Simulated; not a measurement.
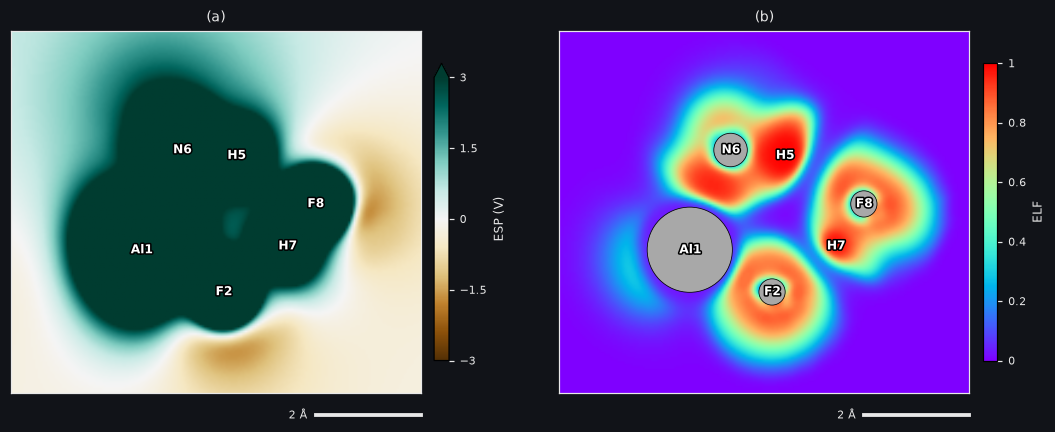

Figure 1: AlFH$_{5}$N···HF. (a) electrostatic potential; (b) ELF on the plane of atoms Al1, N6 and H5. Grey discs cover the atomic cores in the ELF map.

Level of theory: RKS CAM-B3LYP/cc-pVDZ.

```xyz
10

Al   -0.6386    0.4492   -1.0374
F    -1.1074   -1.1990   -0.6319
H     0.2589    0.4982   -2.3442
H    -1.7860    1.4870   -0.6885
H     0.7006   -0.2758    1.0025
N     0.7019    0.6350    0.5031
H    -0.4195   -1.8372    0.5315
F     0.1757   -1.9349    1.2854
H     0.4543    1.3590    1.1812
H     1.6602    0.8186    0.1981
```

### Interpret the plot.

Atoms in the plane: Al, F, H and N. F2···H7 (1.49 Å): the ELF dips to about 0.20 between them (a closed-shell contact with the geometry of a hydrogen bond). Al–F (1.76 Å): the ELF peaks at about 0.85 in the valence shell of F, 0.6 Å from its nucleus, and is about 0.20 at the midpoint. Al–N (2.05 Å): the ELF peaks at about 0.95 in the valence shell of N, 0.7 Å from its nucleus, and is about 0.70 at the midpoint. F–H (0.97 Å): the ELF climbs to about 1 towards the hydrogen, as it does in any bond to H: an ordinary covalent bond to hydrogen. N–H (1.04 Å): the ELF climbs to about 1 towards the hydrogen: an ordinary covalent bond to hydrogen. The ELF also peaks beside F2 and F8, away from the bonds: lone-pair regions. Outside the dense part of the complex the potential is most negative (−1.7 V) near F8.

Cost: the CAM-B3LYP/cc-pVDZ relaxation behind this (10 atoms in its input) took 12 s (wall time) on 2 threads of AMD EPYC 9R45 (Zen 5), with a peak memory of 0.22 GiB. Command: `dft run input.yaml --threads 2 --pin off --max-ram 3072MiB --backend cpu --events-out ev --progress --plain --runs-dir out`. The host was shared, and the program was a development build.
